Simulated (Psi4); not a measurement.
# CAM-B3LYP/6-31G(d) (spherical functions) run of C3H7F (1-fluoropropane)

Aim: the vertical singlet–triplet gap of C3H7F (1-fluoropropane) at CAM-B3LYP/6-31G* (spherical functions), from 2 runs. 

The results are computed with Psi4 1.11.

2 further runs of the same task are left out: 2 set aside as unsound or not needed. Runs told in other sessions of the task aren't counted.

**1. The system as given**

C3H7F has 11 atoms, charge 0, and is taken as a singlet. As SMILES, `CCCF`. Geometry: relaxed at PBE0-D4/def2-TZVP. This is one conformer, not always the lowest.

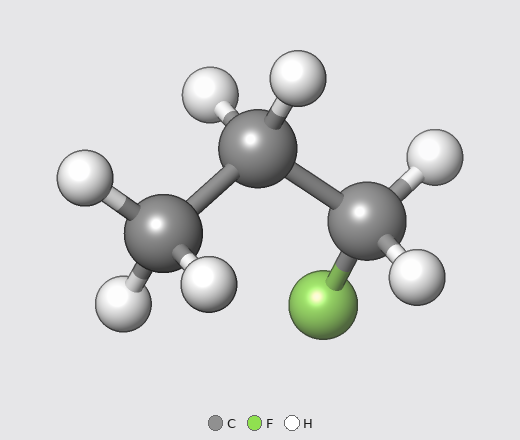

The structure, seen from a chosen angle (carbon grey, fluorine green, hydrogen white).

**2. A single-point energy at CAM-B3LYP/6-31G(d) (spherical functions)**

Contents of job.json:

```json
{
  "schema_name": "qcschema_input",
  "schema_version": 1,
  "molecule": {
    "schema_name": "qcschema_molecule",
    "schema_version": 2,
    "symbols": ["C", "C", "C", "F", "H", "H", "H", "H", "H", "H", "H"],
    "geometry": [-0.54732138, 2.35350271, -0.29088554, 0.89136492, -0.08482981, -0.7617675, 0.01593039, -2.23739794, 0.88463749, -2.49014881, -2.81436912, 0.37715154, -2.56460402, 2.09340081, -0.63290707, 0.11837244, 3.86365845, -1.52884513, -0.31458271, 2.98894202, 1.66188185, 0.71492119, -0.65537592, -2.74242724, 2.91301282, 0.18755532, -0.40396675, 0.13829016, -1.74589907, 2.89224473, 1.12476499, -3.94920635, 0.54490253],
    "molecular_charge": 0,
    "molecular_multiplicity": 1,
    "fix_symmetry": "c1",
    "fix_com": true,
    "fix_orientation": true
  },
  "driver": "energy",
  "model": {
    "method": "cam-b3lyp",
    "basis": "6-31G*"
  },
  "keywords": {
    "puream": true,
    "e_convergence": 1e-09,
    "d_convergence": 1e-08,
    "scf_type": "pk",
    "dft_radial_points": 99,
    "dft_spherical_points": 590,
    "scf_properties": ["LOWDIN_CHARGES", "DIPOLE", "WIBERG_LOWDIN_INDICES"]
  }
}
```

The run is started by

```
$ psi4 --qcschema job.json -n 1 --memory 2200MB
```

stdout:

```text
Psi4 1.11 release

   => Loading Basis Set <=

    Name: 6-31G*
    Role: ORBITAL
    Keyword: BASIS

         ---------------------------------------------------------
                                   SCF
                              RKS Reference
                        1 Threads,   2098 MiB Core
         ---------------------------------------------------------

  ==> Geometry <==

    Molecular point group: c1
    Full point group: C1

    Geometry (in Bohr), charge = 0, multiplicity = 1:

       Center              X                  Y                   Z               Mass
    ------------   -----------------  -----------------  -----------------  -----------------
         C           -0.547321380000     2.353502710000    -0.290885540000    12.000000000000
         C            0.891364920000    -0.084829810000    -0.761767500000    12.000000000000
         C            0.015930390000    -2.237397940000     0.884637490000    12.000000000000
         F           -2.490148810000    -2.814369120000     0.377151540000    18.998403162730
         H           -2.564604020000     2.093400810000    -0.632907070000     1.007825032230
         H            0.118372440000     3.863658450000    -1.528845130000     1.007825032230
         H           -0.314582710000     2.988942020000     1.661881850000     1.007825032230
         H            0.714921190000    -0.655375920000    -2.742427240000     1.007825032230
         H            2.913012820000     0.187555320000    -0.403966750000     1.007825032230
         H            0.138290160000    -1.745899070000     2.892244730000     1.007825032230
         H            1.124764990000    -3.949206350000     0.544902530000     1.007825032230

  Running in c1 symmetry.

  Rotational constants: A =      0.46789  B =      0.14460  C =      0.12414 [cm^-1]
  Rotational constants: A =  14027.12534  B =   4334.91595  C =   3721.62713 [MHz]
  Nuclear repulsion =  130.744369179972807

  Charge       = 0
  Multiplicity = 1
  Electrons    = 34
  Nalpha       = 17
  Nbeta        = 17

  ==> Algorithm <==

  SCF Algorithm Type is PK.
  DIIS enabled.
  MOM disabled.
  Fractional occupation disabled.
  Guess Type is SAD.
  Energy threshold   = 1.00e-09
  Density threshold  = 1.00e-08
  Integral threshold = 1.00e-12

  ==> Primary Basis <==

  Basis Set: 6-31G*
    Blend: 6-31G*
    Number of shells: 38
    Number of basis functions: 70
    Number of Cartesian functions: 74
    Spherical Harmonics?: true
    Max angular momentum: 2

  ==> DFT Potential <==

   => LibXC <=

    Version 7.1.2

   => Composite Functional: CAM-B3LYP <=

    CAM-B3LYP Hyb-GGA Exchange-Correlation Functional

    Deriv               =              1
    GGA                 =           TRUE
    Meta                =          FALSE

    Exchange Hybrid     =           TRUE
    MP2 Hybrid          =          FALSE

   => Exchange Functionals <=

    0.3500         Becke 88 [omega = 0.3300]
    0.4600   Short-range recipe for B88 functional - erf [omega = 0.3300]

   => Exact (HF) Exchange <=

    0.4600            HF,LR [omega = 0.3300]
    0.1900               HF

   => Correlation Functionals <=

    0.1900   Vosko, Wilk & Nusair (VWN5)
    0.8100   Lee, Yang & Parr

   => LibXC Density Thresholds  <==

    XC_HYB_GGA_XC_CAM_B3LYP:  1.00E-14

   => Molecular Quadrature <=

    Radial Scheme          =       TREUTLER
    Pruning Scheme         =           NONE
    Nuclear Scheme         =       TREUTLER

    Blocking Scheme        =         OCTREE
    BS radius alpha        =              1
    Pruning alpha          =              1
    Radial Points          =             99
    Spherical Points       =            590
    Total Points           =         601910
    Total Blocks           =           4284
    Max Points             =            256
    Max Functions          =             70
    Weights Tolerance      =       1.00E-15

  ==> Integral Setup <==

  Using in-core PK algorithm.
   Calculation information:
      Number of atoms:                  11
      Number of AO shells:              38
      Number of primitives:             88
      Number of atomic orbitals:        74
      Number of basis functions:        70

      Integral cutoff                 1.00e-12
      Number of threads:                 1

  Performing in-core PK
  Using 9266565 doubles for integral storage.
  We computed 266384 shell quartets total.
  Whereas there are 274911 unique shell quartets.

  Computing range-separated integrals for PK
  We computed 266384 wK shell quartets total.
  Whereas there are 274911 wK unique shell quartets.

  ==> DiskJK: Disk-Based J/K Matrices <==

    J tasked:                  Yes
    K tasked:                  Yes
    wK tasked:                 Yes
    Omega:               3.300E-01
    Memory [MiB]:              484
    Schwarz Cutoff:          1E-12

  Cached 100.0% of DFT collocation blocks in 1.063 [GiB].

  Minimum eigenvalue in the overlap matrix is 6.2148546881E-03.
  Reciprocal condition number of the overlap matrix is 1.1939201212E-03.
    Using symmetric orthogonalization.

  ==> Pre-Iterations <==

  SCF Guess: Superposition of Atomic Densities via on-the-fly atomic UHF (no occupation information).

   -------------------------
    Irrep   Nso     Nmo
   -------------------------
     A         70      70
   -------------------------
    Total      70      70
   -------------------------

  ==> Iterations <==

                        Total Energy        Delta E     RMS |[F,P]|

   @RKS iter SAD:  -217.60475615081171   -2.17605e+02   0.00000e+00
   @RKS iter   1:  -218.09946048127290   -4.94704e-01   8.10284e-03 DIIS/ADIIS
   @RKS iter   2:  -218.15116131180918   -5.17008e-02   6.93964e-03 DIIS/ADIIS
   @RKS iter   3:  -218.26542642345663   -1.14265e-01   3.87764e-04 DIIS/ADIIS
   @RKS iter   4:  -218.26571053211251   -2.84109e-04   1.94469e-04 DIIS/ADIIS
   @RKS iter   5:  -218.26577555293068   -6.50208e-05   7.58483e-05 DIIS
   @RKS iter   6:  -218.26578573113852   -1.01782e-05   1.23321e-05 DIIS
   @RKS iter   7:  -218.26578603292282   -3.01784e-07   3.30756e-06 DIIS
   @RKS iter   8:  -218.26578605924544   -2.63226e-08   3.56349e-07 DIIS
   @RKS iter   9:  -218.26578605963039   -3.84944e-10   6.33306e-08 DIIS
   @RKS iter  10:  -218.26578605964303   -1.26477e-11   2.98413e-08 DIIS
   @RKS iter  11:  -218.26578605964528   -2.24532e-12   5.03321e-09 DIIS
  Energy and wave function converged.

  ==> Post-Iterations <==

   Electrons on quadrature grid:
      Ntotal   =   33.9999999361 ; deviation = -6.386e-08

    Orbital Energies [Eh]
    ---------------------

    Doubly Occupied:

       1A    -24.728492     2A    -10.317138     3A    -10.251412
       4A    -10.238585     5A     -1.247861     6A     -0.869205
       7A     -0.761899     8A     -0.667848     9A     -0.561191
      10A     -0.556220    11A     -0.519529    12A     -0.492357
      13A     -0.450430    14A     -0.432900    15A     -0.408490
      16A     -0.383176    17A     -0.381252

    Virtual:

      18A      0.145658    19A      0.187617    20A      0.192574
      21A      0.193786    22A      0.213677    23A      0.225880
      24A      0.241464    25A      0.262484    26A      0.286420
      27A      0.323088    28A      0.565470    29A      0.577600
      30A      0.596318    31A      0.619190    32A      0.645192
      33A      0.711782    34A      0.758631    35A      0.788688
      36A      0.873110    37A      0.915913    38A      0.925380
      39A      0.952253    40A      0.972293    41A      1.002353
      42A      1.008828    43A      1.039144    44A      1.073872
      45A      1.287763    46A      1.378449    47A      1.389554
      48A      1.420070    49A      1.516506    50A      1.539475
      51A      1.597006    52A      1.741854    53A      1.827269
      54A      1.910839    55A      1.936715    56A      1.998634
      57A      2.034369    58A      2.074829    59A      2.100560
      60A      2.158153    61A      2.210447    62A      2.318511
      63A      2.342487    64A      2.410298    65A      2.467443
      66A      2.514596    67A      2.577741    68A      2.734007
      69A      2.769311    70A      3.099587

    Final Occupation by Irrep:
              A
    DOCC [    17 ]
    NA   [    17 ]
    NB   [    17 ]

  @RKS Final Energy:  -218.26578605964528

   => Energetics <=

    Nuclear Repulsion Energy =            130.7443691799728072
    One-Electron Energy =                -556.9566300189407002
    Two-Electron Energy =                 229.2443035045393742
    DFT Exchange-Correlation Energy =     -21.2978287252167711
    Empirical Dispersion Energy =           0.0000000000000000
    VV10 Nonlocal Energy =                  0.0000000000000000
    Total Energy =                       -218.2657860596452792

Computation Completed

Properties will be evaluated at   0.000000,   0.000000,   0.000000 [a0]

Properties computed using the SCF density matrix

 Multipole Moments:

 ------------------------------------------------------------------------------------
     Multipole            Electronic (a.u.)      Nuclear  (a.u.)        Total (a.u.)
 ------------------------------------------------------------------------------------

 L = 1.  Multiply by 2.5417464519 to convert [e a0] to [Debye]
 Dipole X            :         18.7445289          -18.1213208            0.6232081
 Dipole Y            :         22.5689556          -22.3585971            0.2103586
 Dipole Z            :         -2.1180984            2.1771535            0.0590551
 Magnitude           :                                                    0.6603988

 ------------------------------------------------------------------------------------
  Lowdin Charges: (a.u.)
   Center  Symbol    Alpha    Beta     Spin     Total
       1     C     3.18551  3.18551  0.00000 -0.37102
       2     C     3.12966  3.12966  0.00000 -0.25932
       3     C     3.02369  3.02369  0.00000 -0.04738
       4     F     4.59515  4.59515  0.00000 -0.19029
       5     H     0.43292  0.43292  0.00000  0.13416
       6     H     0.43572  0.43572  0.00000  0.12856
       7     H     0.43792  0.43792  0.00000  0.12417
       8     H     0.43511  0.43511  0.00000  0.12978
       9     H     0.43622  0.43622  0.00000  0.12756
      10     H     0.44468  0.44468  0.00000  0.11064
      11     H     0.44343  0.44343  0.00000  0.11314

  Total alpha = 17.00000, Total beta = 17.00000, Total charge = -0.00000

  Wiberg Bond Indices using Orthogonal Lowdin Orbitals:

  Irrep: 1 Size: 11 x 11

                 1                   2                   3                   4                   5

    1     0.00000000000000     1.11161320236242     0.04487828109000     0.00851226605223     0.94495586215364
    2     1.11161320236242     0.00000000000000     1.10867518502043     0.06281557592202     0.02140943231799
    3     0.04487828109000     1.10867518502043     0.00000000000000     1.18732971544272     0.00297873242927
    4     0.00851226605223     0.06281557592202     1.18732971544272     0.00000000000000     0.00588481027694
    5     0.94495586215364     0.02140943231799     0.00297873242927     0.00588481027694     0.00000000000000
    6     0.94721352836634     0.02420499907372     0.01101678441387     0.00055348210213     0.00758857335449
    7     0.94774802727400     0.02115670246576     0.00341843685533     0.00025448360552     0.00752758588609
    8     0.02053804857451     0.91507821196043     0.02468497249405     0.00410973193442     0.00168871241644
    9     0.02037046257899     0.90967199729160     0.03340902229273     0.01304280647792     0.01226302102353
   10     0.00422897227436     0.02332055004532     0.92367634113890     0.03262547130239     0.00007351908092
   11     0.01112904252928     0.02582235257639     0.92532305877075     0.03257041228259     0.00038359223582

                 6                   7                   8                   9                  10

    1     0.94721352836634     0.94774802727400     0.02053804857451     0.02037046257899     0.00422897227436
    2     0.02420499907372     0.02115670246576     0.91507821196043     0.90967199729160     0.02332055004532
    3     0.01101678441387     0.00341843685533     0.02468497249405     0.03340902229273     0.92367634113890
    4     0.00055348210213     0.00025448360552     0.00410973193442     0.01304280647792     0.03262547130239
    5     0.00758857335449     0.00752758588609     0.00168871241644     0.01226302102353     0.00007351908092
    6     0.00000000000000     0.00751181988965     0.00161972227180     0.00170540856917     0.00022701102818
    7     0.00751181988965     0.00000000000000     0.01214563203593     0.00177022459175     0.00164361393057
    8     0.00161972227180     0.01214563203593     0.00000000000000     0.00737315714183     0.01330455925916
    9     0.00170540856917     0.00177022459175     0.00737315714183     0.00000000000000     0.00115980495381
   10     0.00022701102818     0.00164361393057     0.01330455925916     0.00115980495381     0.00000000000000
   11     0.00054109528669     0.00019150443440     0.00201471905556     0.00156437296630     0.00812416024239

                11

    1     0.01112904252928
    2     0.02582235257639
    3     0.92532305877075
    4     0.03257041228259
    5     0.00038359223582
    6     0.00054109528669
    7     0.00019150443440
    8     0.00201471905556
    9     0.00156437296630
   10     0.00812416024239
   11     0.00000000000000

  Atomic Valences:

 #  #
 Irrep: 1
      1:    4.061187693255762
      2:    4.223768209036086
      3:    4.265390529948044
      4:    1.347698755398881
      5:    1.004753841175128
      6:    1.002182424356045
      7:    1.003368030968985
      8:    1.002557467144135
      9:    1.002330277887633
     10:    1.008384003256005
     11:    1.007664310380177

	total time  =         14 seconds =       0.23 minutes

    Psi4 run time: 0:00:14.03
```

The result, in JSON:

```text
{
 "driver": "energy",
 "model": {
  "method": "cam-b3lyp",
  "basis": "6-31G*"
 },
 "success": true,
 "return_result": -218.26578605964528,
 "properties": {
  "calcinfo_nbasis": 70,
  "calcinfo_nmo": 70,
  "calcinfo_nalpha": 17,
  "calcinfo_nbeta": 17,
  "calcinfo_natom": 11,
  "nuclear_repulsion_energy": 130.7443691799728,
  "return_energy": -218.26578605964528,
  "scf_one_electron_energy": -556.9566300189407,
  "scf_two_electron_energy": 229.24430350453937,
  "scf_xc_energy": -21.29782872521677,
  "scf_dipole_moment": [0.6232080718969968, 0.2103585825963208, 0.059055098663023387],
  "scf_total_energy": -218.26578605964528,
  "scf_iterations": 11
 }
}
```

Wall time 16 s (1 thread of Intel Xeon 6975P-C (Granite Rapids), shared host); peak memory 1.4 GiB.

(Part 1 of 2 ends here.)
